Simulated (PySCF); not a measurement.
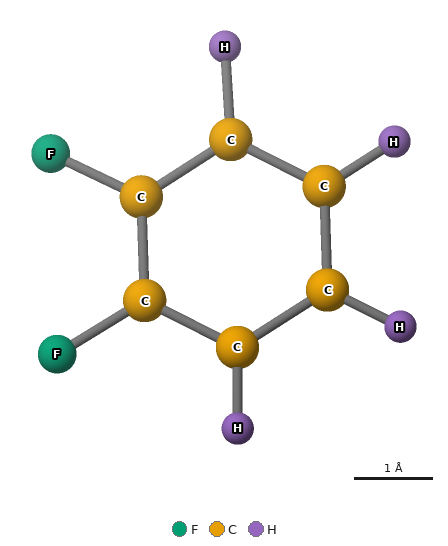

Figure 1. The input geometry (ball-and-stick view, seen at an oblique angle). Bond lengths as drawn: C–C 1.38 to 1.39 Å, C–F 1.33 Å and C–H 1.08 to 1.25 Å.

## Single-point calculation, with input and output: C₆H₄F₂

C₆H₄F₂, computed with HF/3-21G, RHF (PySCF 2.14.0).

A bond length was changed on purpose from its optimised value.

Input file (run.py):
```python
from pyscf import gto

molecule = gto.Mole()
molecule.atom = [
    ('F', (0.419402, -1.331528, 2.184314)),
    ('C', (0.170812, -0.680338, 1.049234)),
    ('C', (0.848742, 0.482572, 0.747994)),
    ('C', (0.572292, 1.142892, -0.440666)),
    ('C', (-0.376478, 0.637102, -1.315496)),
    ('C', (-1.056138, -0.533028, -1.008586)),
    ('C', (-0.778198, -1.186368, 0.174034)),
    ('F', (-1.417978, -2.311138, 0.489994)),
    ('H', (1.695040, 0.909930, 1.555870)),
    ('H', (1.102962, 2.056122, -0.679846)),
    ('H', (-0.592508, 1.152172, -2.243316)),
    ('H', (-1.802328, -0.951608, -1.672776)),
]
molecule.basis = '3-21g'
molecule.max_memory = 1860
molecule.charge = 0
molecule.verbose = 3
molecule.build()

myscf = molecule.RHF()
myscf.conv_tol = 1e-10
myscf.kernel()
if not myscf.converged:
    myscf = myscf.newton().run(myscf.mo_coeff, myscf.mo_occ)

e_final = myscf.e_tot
print('E = %.10f Eh' % e_final)
```

Hardware: 1 thread of Intel Xeon @ 2.70GHz, 189 GiB of memory available, shared host.

Run as:
```bash
OMP_NUM_THREADS=1 python run.py
```

Output:
```
converged SCF energy = -426.040689691236
E = -426.0406896912 Eh
```

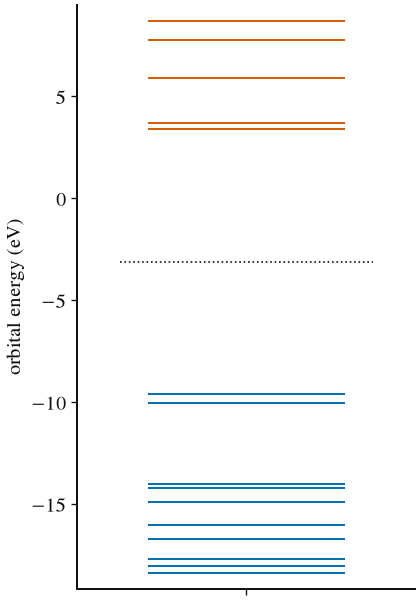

Figure 2. Orbital energies near the frontier; the dotted line parts filled from empty levels, and levels within 0.02 eV of each other stand side by side. Highest filled −9.59 eV, lowest empty 3.38 eV, 12.97 eV apart.

Summary:

```csv
quantity,value
outcome,converged
total energy,−426.040690 hartree
basis functions,80
HOMO,−9.59 eV
LUMO,3.38 eV
dipole moment,3.30 D
wall time,1.8 s
peak memory,0.16 GiB
```
